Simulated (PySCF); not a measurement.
**C₄H₁₀O₂S (SMILES CCS(=O)(=O)CC): density, localisation and related maps**

```xyz
17

C     2.5018    0.1550    0.2008
C     1.2029   -0.6351    0.3775
S    -0.2793    0.5224    0.4431
O    -0.2285    0.9932    1.8060
O    -0.2354    1.4285   -0.6664
C    -1.7701   -0.5373    0.2310
C    -2.9910    0.3503    0.4686
H     2.8257    0.6968    1.0820
H     2.5491    0.8559   -0.6400
H     3.3049   -0.5088   -0.0396
H     1.2353   -1.1767    1.2691
H     1.0215   -1.1650   -0.5369
H    -1.7253   -0.8812   -0.7886
H    -1.7813   -1.3080    0.9929
H    -3.0178    0.5160    1.5360
H    -3.0411    1.3378   -0.0445
H    -3.9188   -0.1224    0.1509
```

Geometry: GFN2-xTB, MD frame at 250 fs, 200 K.

These are results of PBE0/pcSseg-1, SCF density, gas phase, non-relativistic (PySCF), not measurements.

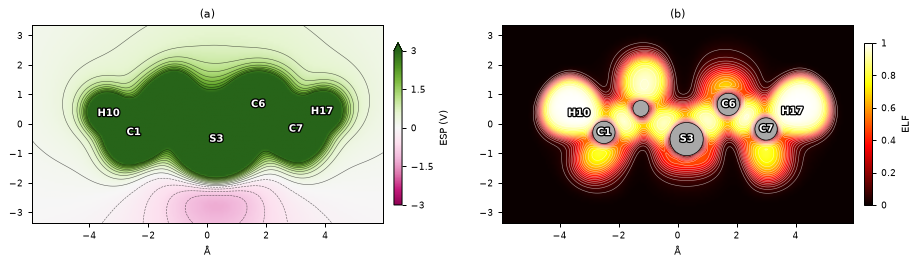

Figure 1. (a) electrostatic potential; (b) ELF on the plane of atoms S3, C6 and C7. Grey discs cover the atomic cores in the ELF map.

Question: Describe what can be read from this map.

Answer: The section cuts through C, S and H sites.
C–C (1.53 Å): the ELF peaks at about 0.95 between the atoms: a covalent bond.
C–S (1.84 Å): the ELF peaks at about 0.95 between the atoms, as expected for a covalent bond.
C–H (1.07 Å): the ELF climbs to about 1 towards the hydrogen, as it does in any bond to H: an ordinary covalent bond to hydrogen.
In this plane, outside the dense part of the molecule, the potential is most negative (−1.3 V) near O4, which lies off the plane.

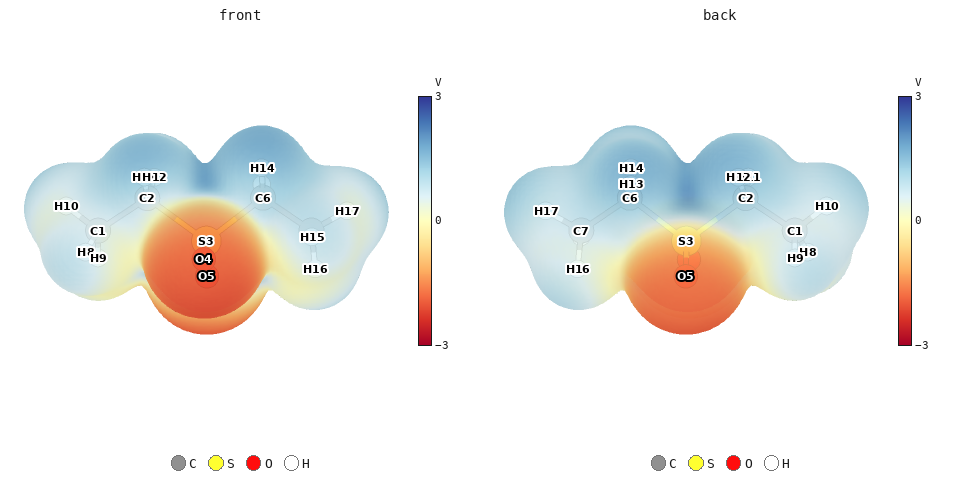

Figure 2. The molecular electrostatic potential painted on the density surface at 0.004 e/bohr³, seen from the front and from behind; red is negative and blue positive.

Question: Describe the electrostatic potential map.

Answer: The most negative region (about −2.1 V, or −48 kcal/mol for a unit charge) lies over O4, the most positive (about +1.8 V, or +42 kcal/mol for a unit charge) over S3, C6 and H12. O4 is a likely acceptor of a hydrogen bond.

Question: How polar is the molecule by this calculation?

Answer: Its dipole moment is 4.04 D.

The PBE0/pcSseg-1 NMR shielding run behind this (17 atoms in its input) needed 30 s of wall time on one thread of Intel Xeon Platinum 8375C, with a peak memory of 0.8 GiB. The host was shared with other jobs.
